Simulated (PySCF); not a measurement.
# RuH2O4: frequency calculation

RuH2O4, computed with RKS-based B3LYP, Ru def2-SVP with ECP28, O def2-SVP, H def2-SVP; non-relativistic Hamiltonian with a scalar-relativistic core potential; density fitting (PySCF 2.14.0).

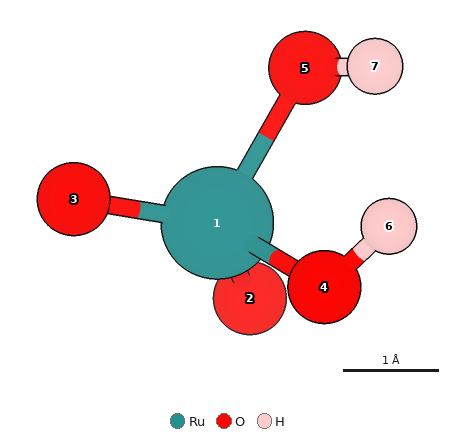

The structure (ball-and-stick view, seen at a tilt; atoms are numbered from 1 in the order of the input). Sticks mark near contacts. Bond lengths as drawn: H–O 0.98 Å and O–Ru 1.67 to 1.88 Å.

## The input
```python
from pyscf import gto, scf, dft
mol = gto.M(atom='''
Ru     0.134983     0.000000     0.000000
O      0.884123    -0.000000    -1.490550
O      0.884123    -0.000000     1.490550
O     -1.182497     1.335400     0.000000
O     -1.182497    -1.335400     0.000000
H     -2.088867     0.975010     0.000000
H     -2.088867    -0.975010     0.000000''',
    basis={'Ru': 'def2-SVP', 'O': 'def2-SVP', 'H': 'def2-SVP'},
    ecp={'Ru': 'def2-SVP'},
    charge=0, spin=0)
mf = dft.RKS(mol, xc='B3LYP')
mf.grids.atom_grid = (75, 302)
aux = {'Ru': 'def2-universal-JKFIT', 'O': 'def2-universal-JKFIT', 'H': 'def2-universal-JKFIT'}
mf = mf.density_fit(auxbasis=aux)
mf.conv_tol = 1e-09
mf.diis_space = 10
mf.max_cycle = 60
mf.verbose = 4
mf.kernel()
```

The script is an equivalent of the set-up of the self-consistent field. The run itself was carried out by a driver, which started from the orbitals of the step before it where there was one and computed the further properties.

Launch command:
```bash
OMP_NUM_THREADS=2 python axn.py task.json out
```

## The program's output
```
init E= -396.757320638111
  HOMO = -0.293237885214481  LUMO = -0.160303648953931  gap/eV = 3.61732
cycle= 1 E= -396.7573206381  delta_E= 1.11e-11  |g|= 8.82e-06  |ddm|= 8.22e-06
  HOMO = -0.29323807333688  LUMO = -0.160304427875857  gap/eV = 3.61731
Extra cycle  E= -396.757320637901  delta_E= 1.99e-10  |g|= 3.24e-05  |ddm|= 2.77e-05
converged SCF energy = -396.757320637901
```

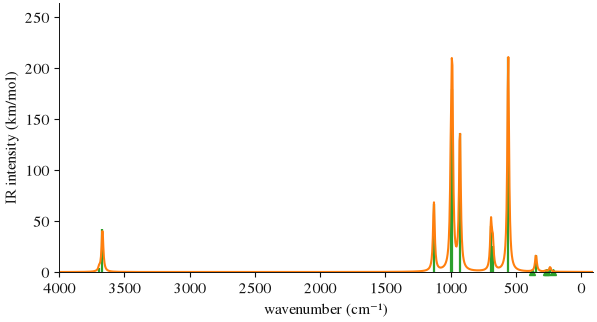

Harmonic infrared spectrum, unscaled: sticks (degenerate modes added up, dark ones marked on the axis) with a Lorentzian envelope of 16 cm⁻¹ full width, scaled to the tallest stick. 15 modes from 216 to 3694 cm⁻¹, none imaginary. The strongest line is at 559 cm⁻¹ (211 km/mol). All modes, in cm⁻¹ (km/mol): 216 (0.0), 237 (4.5), 259 (0.2), 271 (0.8), 346 (16.3), 375 (0.0), 559 (211), 677 (25), 691 (45), 929 (136), 988 (180), 998 (76), 1128 (67), 3669 (42), 3694 (3.5).

## Key numbers

- outcome: converged
- total energy: −396.757321 hartree
- HOMO: −7.98 eV
- LUMO: −4.36 eV
- zero-point energy: 0.034257 hartree
- dipole moment: 2.76 D
- wavenumbers, lowest and highest: 216 and 3694 cm⁻¹
- hardware: 2 threads of Arm Neoverse N1, 54 GiB of memory available, shared host
- wall time: 2.5 min (CPU time 4.4 min)
- peak memory: 1.6 GiB
